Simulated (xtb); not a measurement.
# C3H4BBr (SMILES CC#CBBr) at GFN2-xTB (GBSA cs2)

We compute a geometry optimisation of C3H4BBr. 

The calculation is run with xtb 6.7.1 later snapshot.

2 further runs of the same task are left out: 2 set aside as unsound or not needed.

## (1) The structure to begin with

C3H4BBr: 9 atoms, total charge 0, spin state singlet. As SMILES, `CC#CBBr`. The shape is that of a GFN2-xTB optimisation. The run starts from this shape.

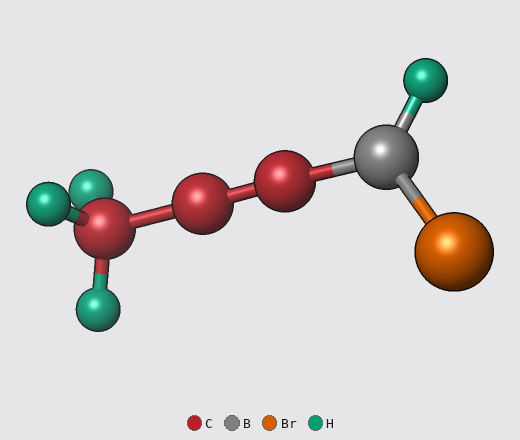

The structure, seen from a chosen angle (carbon red, boron grey, bromine orange, hydrogen teal).

## (2) A structure relaxation at GFN2-xTB (GBSA cs2)

Contents of .CHRG:

```
0
```

Contents of .UHF:

```
0
```

Contents of mol.coord:

```
$coord
      0.612951565784     -3.001924435274     -1.809072613627  c
      0.125704581810     -0.768135875138     -0.335086236419  c
     -0.278791295166      1.090315282125      0.934885308375  c
     -0.765565847608      3.438848012549      2.415920364028  b
     -0.838887221244      6.571673776476      0.754964484049  br
      2.641043437254     -3.365526638914     -1.844807334643  h
     -0.046808516107     -2.735132901000     -3.742564795299  h
     -0.339357017460     -4.629375471063     -0.978613570899  h
     -1.110289687263      3.399239352977      4.604374394434  h
$end
```

On the command line:

```
xtb mol.coord --gbsa cs2 --gfn 2 --opt > mol.out
```

Output:

```text
* xtb version 6.7.1
[...]
      * Solvation model:               GBSA
        Solvent                        cs2
[...]
        Solvent mass                       7.6140E+01 g/mol
[...]
          :  # basis functions                  30          :
[...]
          :  # electrons                        26          :
[...]
          :  Hamiltonian                  GFN2-xTB          :
[...]
          :  net charge                          0          :
          :  unpaired electrons                  0          :
[...]
   *** convergence criteria satisfied after 14 iterations ***
[...]
   *** GEOMETRY OPTIMIZATION CONVERGED AFTER 7 ITERATIONS ***
[...]
   *** convergence criteria satisfied after 3 iterations ***
[...]
         ::                     SUMMARY                     ::
         :::::::::::::::::::::::::::::::::::::::::::::::::::::
         :: total energy             -13.766638034439 Eh    ::
         :: w/o Gsasa/hb/shift       -13.756015008165 Eh    ::
         :: gradient norm              0.000156492249 Eh/a0 ::
         :: HOMO-LUMO gap              3.316880049010 eV    ::
         ::.................................................::
         :: SCC energy               -13.987450732280 Eh    ::
         :: -> isotropic ES            0.031156988137 Eh    ::
         :: -> anisotropic ES         -0.000586287260 Eh    ::
         :: -> anisotropic XC         -0.002887684059 Eh    ::
         :: -> dispersion             -0.004666178961 Eh    ::
         :: -> Gsolv                  -0.011863977812 Eh    ::
         ::    -> Gelec               -0.001240951539 Eh    ::
         ::    -> Gsasa               -0.015102197689 Eh    ::
         ::    -> Ghb                  0.000000000000 Eh    ::
         ::    -> Gshift               0.004479171415 Eh    ::
[...]
        13        2.0000           -0.4072445             -11.0817 (HOMO)
        14                         -0.2853514              -7.7648 (LUMO)
[...]
     #   Z          covCN         q      C6AA      α(0)
     1   6          3.753    -0.094    22.349     6.741
     2   6          1.960    -0.002    31.125     9.009
     3   6          1.926    -0.135    34.896     9.540
     4   5          2.693     0.325    16.758     6.872
     5  35          0.889    -0.221   191.074    22.287
     6   1          0.924     0.076     2.019     2.222
     7   1          0.925     0.071     2.073     2.252
     8   1          0.925     0.069     2.094     2.263
     9   1          0.938    -0.090     5.214     3.570
[...]
molecular dipole:
                 x           y           z       tot (Debye)
 q only:        0.190      -1.282      -0.227
   full:        0.227      -2.049       0.071       5.244
molecular quadrupole (traceless):
[...]
          | TOTAL ENERGY              -13.766638034439 Eh   |
          | GRADIENT NORM               0.000156492249 Eh/α |
          | HOMO-LUMO GAP               3.316880049010 eV   |
           -------------------------------------------------
[...]
```

Standard error:

```text
normal termination of xtb
```

It took 0.042 s on 1 thread of Arm Neoverse V2, shared host.

The path in brief:

| step | energy from the first frame kept (eV) |
| --- | --- |
| 0 | 0.0000 |
| 1 | -0.0004 |
| 2 | 0.0039 |
| 3 | -0.0007 |
| 4 | -0.0006 |
| 5 | -0.0008 |
| 6 | -0.0008 |

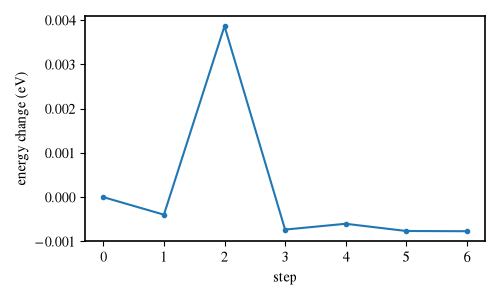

Energy along the run.

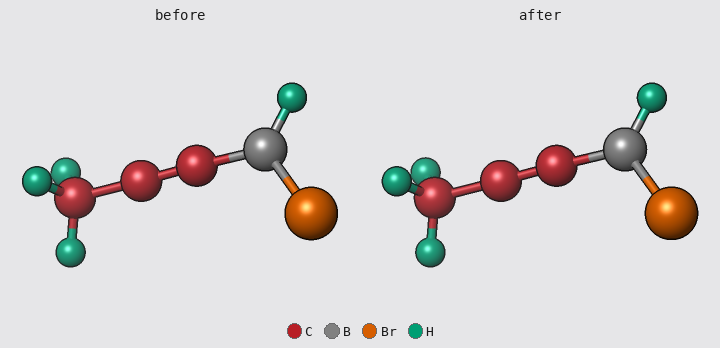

Before and after, at one scale.

After the run. Bond lengths: C1–C2 1.439 Å, C2–C3 1.211 Å, C3–B4 1.491 Å, B4–Br5 1.885 Å, C1–H6 1.091 Å, C1–H7 1.090 Å, C1–H8 1.090 Å, B4–H9 1.173 Å. Some angles: C1–C2–C3 179.1°, C2–C3–B4 178.1°, C3–B4–Br5 119.8°, C2–C1–H6 109.2°, C2–C1–H7 110.2°, C2–C1–H8 110.2°, C3–B4–H9 122.3°, Br5–B4–H9 117.9°, H6–C1–H7 108.8°, H6–C1–H8 108.8°.

## (3) Results

Level: GFN2-xTB (GBSA cs2).

```
                      quantity          value
       total energy at the end   -13.76664 Eh
                 dipole moment         5.24 D
                   HOMO energy      -11.08 eV
                   LUMO energy       -7.76 eV
                 HOMO–LUMO gap        3.32 eV
             dispersion energy  -12.25 kJ/mol
    solvent term in the energy   -31.1 kJ/mol
mean polarisability (D4 model)     64.8 bohr³
```

In words: At the final geometry: Bond lengths: C1–C2 1.439 Å, C2–C3 1.211 Å, C3–B4 1.491 Å, B4–Br5 1.885 Å, C1–H6 1.091 Å, C1–H7 1.090 Å, C1–H8 1.090 Å, B4–H9 1.173 Å. Some angles: C1–C2–C3 179.1°, C2–C3–B4 178.1°, C3–B4–Br5 119.8°, C2–C1–H6 109.2°, C2–C1–H7 110.2°, C2–C1–H8 110.2°, C3–B4–H9 122.3°, Br5–B4–H9 117.9°, H6–C1–H7 108.8°, H6–C1–H8 108.8°. The optimisation took 7 steps and changed the energy by -0.001 eV. Mulliken charges run from -0.22 on Br5 to +0.33 on B4.
